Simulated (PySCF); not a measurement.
**C2H8NSi, doublet, SMILES `[CH2]CN[SiH3]`: what the electrons do**

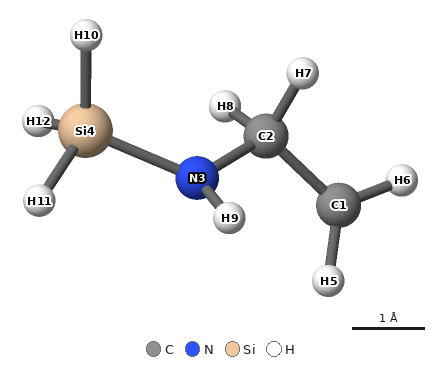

The molecule, with its atoms numbered as below. No frequency check shows the geometry to be a minimum.

Cartesian coordinates (Å):

```
C1      -2.3952   -0.1758    0.1565
C2      -1.1127    0.4871   -0.1149
N3      -0.0029   -0.4303   -0.1577
Si4      1.6330    0.0337    0.0699
H5      -2.4182   -1.1855    0.5135
H6      -3.3155    0.3543    0.0145
H7      -1.1946    1.0711   -1.0532
H8      -0.8818    1.2338    0.6645
H9      -0.2106   -1.2444   -0.7150
H10      2.1631    0.9423   -0.9615
H11      2.3717   -1.2252    0.0537
H12      1.6913    0.7262    1.3588
```

### 1. Bonding charge

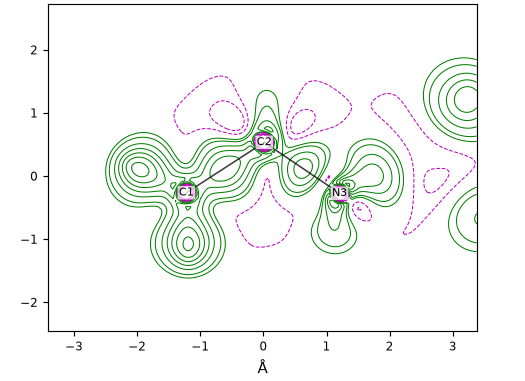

Deformation density (molecule less spherical, spin-averaged free atoms) in the plane of C1, C2 and N3; contours at ±0.05 to ±0.8 e/Å³; solid green lines: gain, dashed magenta lines: loss.

PySCF calculation, PBE/aug-cc-pVDZ, gas phase; geometry: GFN2-xTB. The stability of the open-shell solution wasn't checked. GFN2-xTB doesn't know the spin state, so this open-shell geometry is rough.

Question: Describe the bonding that the map shows.

Answer: C1–C2: +0.49 e/Å³ at the bond critical point (bond length 1.47 Å). C2–N3: +0.29 e/Å³ at the bond critical point (bond length 1.44 Å). In all, 2.5 electrons gather in the regions of gain relative to the promolecule.

Question: Where do the Hirshfeld charges lie?

Answer: The highest Hirshfeld charge is on Si4 (+0.32 e), the lowest on N3 (−0.23 e).

| atom | charge (e) |
| --- | --- |
| C1 | −0.08 |
| C2 | −0.03 |
| N3 | −0.23 |
| Si4 | +0.32 |
| H5 | +0.03 |
| H6 | +0.04 |
| H7 | +0.03 |
| H8 | +0.05 |
| H9 | +0.10 |
| H10 | −0.09 |
| H11 | −0.07 |
| H12 | −0.08 |

### 2. Local ionisation energy

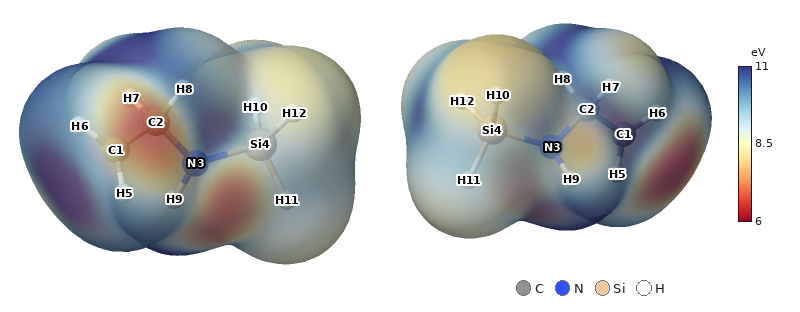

Average local ionisation energy on the surface of electron density 0.001 a.u. (back view left, front view right).

Question: Locate the minima of the map.

Answer: The lowest value is 6.4 eV, over C1, off the plane of its three bonds (2.1 Å). Further minima include 6.5 eV, off the N3–H9 bond (2.1 to 2.3 Å from its atoms); 6.8 eV, over C1, off the plane of its three bonds (2.1 Å); 8.0 eV, 1.5 Å from H10. For comparison, the highest occupied orbital lies at −4.7 eV.

### 3. Spin density

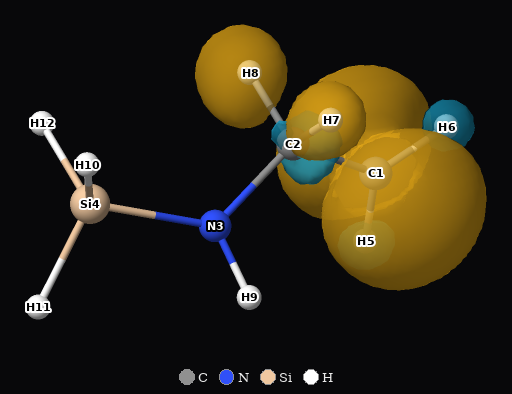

Spin density ρα − ρβ at ±0.02 e/Å³ (yellow: excess α, teal: excess β).

Question: Where is the unpaired spin?

Answer: Hirshfeld spin populations: C1 +0.71, C2 +0.07, H5 +0.06, H6 +0.06 and H8 +0.05. ⟨S²⟩ = 0.75, as for a pure state. The picture also shows regions of β spin from spin polarisation; the Hirshfeld sums, whose atoms overlap, net them against the α spin of neighbours.

### 4. In an electric field

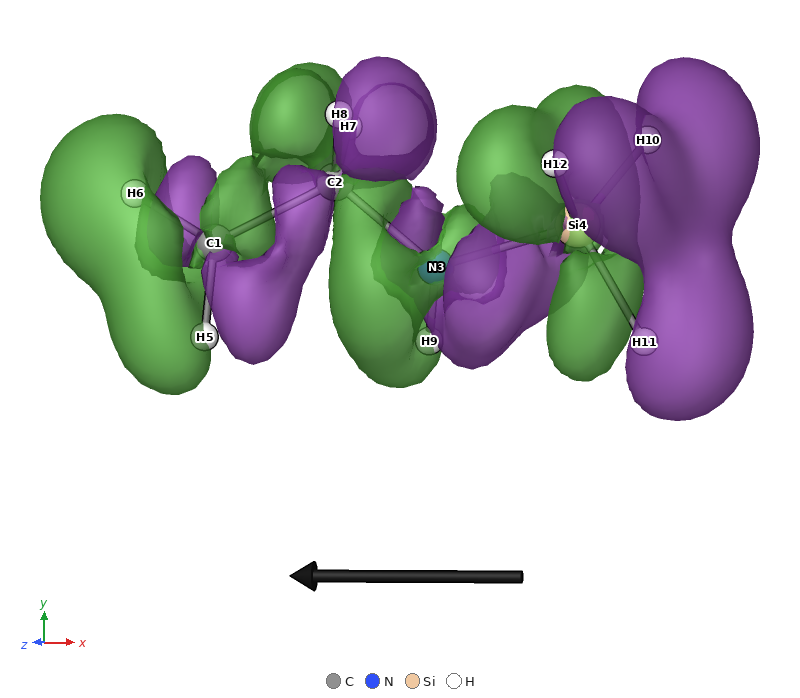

Change of the electron density in a uniform field of 0.51 V/Å along −x (arrow), surfaces at ±0.003 e/Å³ (purple: gain, green: loss).

PySCF calculation, TPSSh/aug-cc-pVDZ, gas phase; geometry: GFN2-xTB. The stability of the open-shell solution wasn't checked. GFN2-xTB doesn't know the spin state, so this open-shell geometry is rough.

Question: How large is the response?

Answer: The induced dipole is 1.96 D (along the field); α along this axis, from the fields in both directions, is 77 bohr³ (11.4 Å³).

Question: Which atoms gain and lose the most charge?

Answer: Electrons gather most on Si4 (Hirshfeld charge changes by −0.024 e) and leave H6 most (+0.024 e); 0.159 electrons are displaced in all.

### 5. Removing or adding an electron

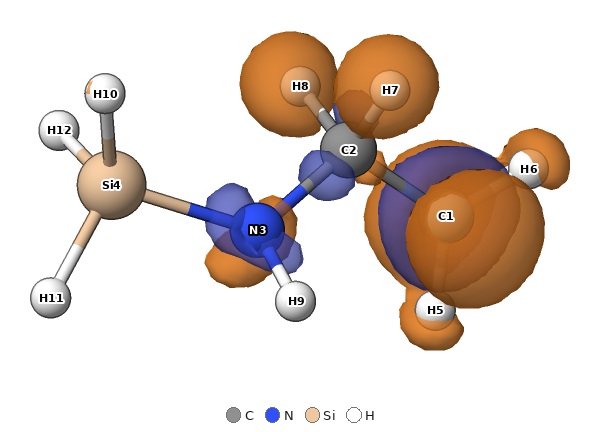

Fukui function f⁻ = ρ(N) − ρ(N−1) at fixed geometry, surfaces at ±0.04 e/Å³ (orange positive, blue negative).

PySCF calculation, PBE0/def2-SVPD, gas phase; geometry: GFN2-xTB. GFN2-xTB doesn't know the spin state, so this open-shell geometry is rough.

Question: On which atoms does the density change most on removal of an electron?

Answer: f⁻ (Hirshfeld-condensed) is largest on C1 (0.30); the vertical ionisation energy is 8.35 eV (to the singlet cation, which needn't be its lowest state). Condensed values hint at sites of electrophilic attack but needn't mark the atom that reacts. Orbital relaxation makes it negative in places (0.22 e in all).

Cost: 3 timed runs behind this (inputs of 12 atoms) needed 47 s to 4.6 min of wall time each, on one thread of Arm Neoverse V1. The hosts were shared with other jobs.
